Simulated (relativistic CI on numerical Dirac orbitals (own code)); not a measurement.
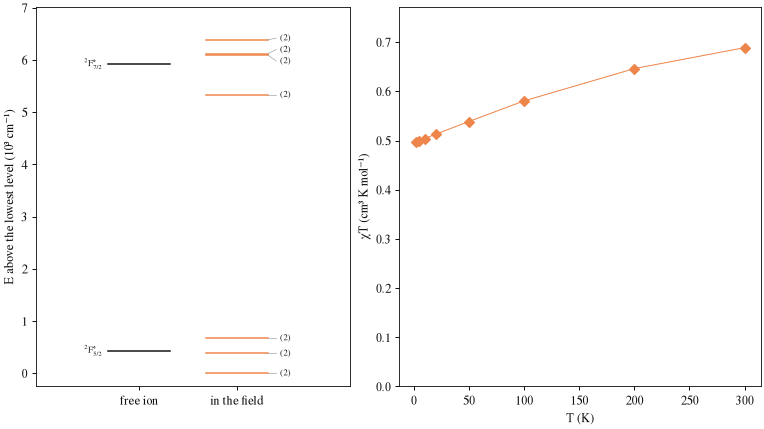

Pa⁴⁺ (5f) in a field of D3h symmetry with B20 = 1,060, B40 = 510, B60 = −2,780, B66 = 2,780 cm⁻¹ (Wybourne parameters). Labels give the double-group representation and, in brackets, the degeneracy; the lowest 7 of 7 levels are drawn. Computed by Dirac CI, KLI exchange-only orbitals, Breit term, model QED, valence Slater integrals scaled by 0.8 (radial Dirac CI code). One open-shell configuration in a parametric field without covalency; powder susceptibility by Van Vleck's formula.

Question: Describe the ground state and the magnetism.

Answer: The free ion's lowest level is ²F°₅/₂. The ground level is a Kramers doublet, with total spin S = 0.50 and J = 2.53 (from expectation values); its principal g values, for an effective spin of 1/2, are 0.30, 0.30 and 3.96. The next level lies at 379 cm⁻¹. The field lowers the ground state by 426 cm⁻¹ against the free ion. χT is 0.497 cm³ K mol⁻¹ at 2 K, 0.539 at 50 K and 0.689 at 300 K, an effective moment of 2.35 μB at room temperature.
